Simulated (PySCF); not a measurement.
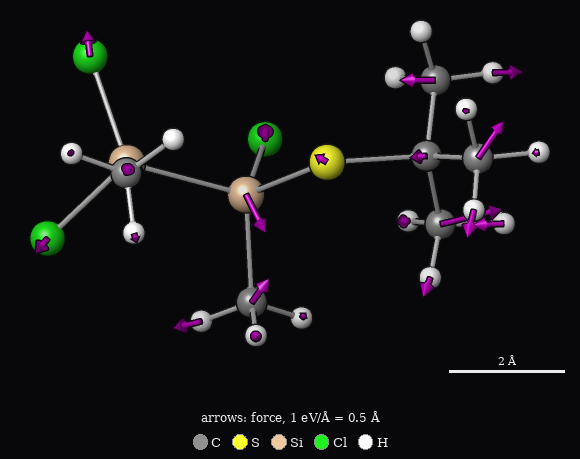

Starting geometry of C6H15Cl3SSi2 with the computed forces as purple arrows. Style: ball-and-stick. Shown from a free direction.

The start comes from GFN2-xTB. Its atoms were then displaced at random by about 0.01 Å.

These are results of PBE0-D3(BJ)/def2-SVP geometry optimisation, gas phase (PySCF 2.14.0, density-fitted response routines), not measurements. 

> What follows when this structure is relaxed?

It isn't relaxed: the largest force vector, on a C atom, is 2.34 eV/Å. The final displacements have little in common with the starting forces (cosine between the two patterns 0.21). After 7 geometry steps the energy has fallen by 0.322 eV. The atom that moves furthest after the best rigid fit is a Cl atom (0.22 Å). By element the largest moves are Cl 0.22 Å, H 0.17 Å, Si 0.12 Å, C 0.09 Å, S 0.07 Å. Among the contacts that change: Cl–Si 2.035 → 2.090 Å, C–Si 1.917 → 1.868 Å, Cl–Si 2.019 → 2.068 Å, C–H 1.146 → 1.102 Å. Bond angles that change, for instance: S–Si–C 111.4° → 116.7°, Si–Si–Cl 114.0° → 108.8°, Cl–Si–Si 111.8° → 108.2°. Cost: 5.6 min on 2 threads of Intel(R) Xeon(R) Platinum 8488C, on a shared host.
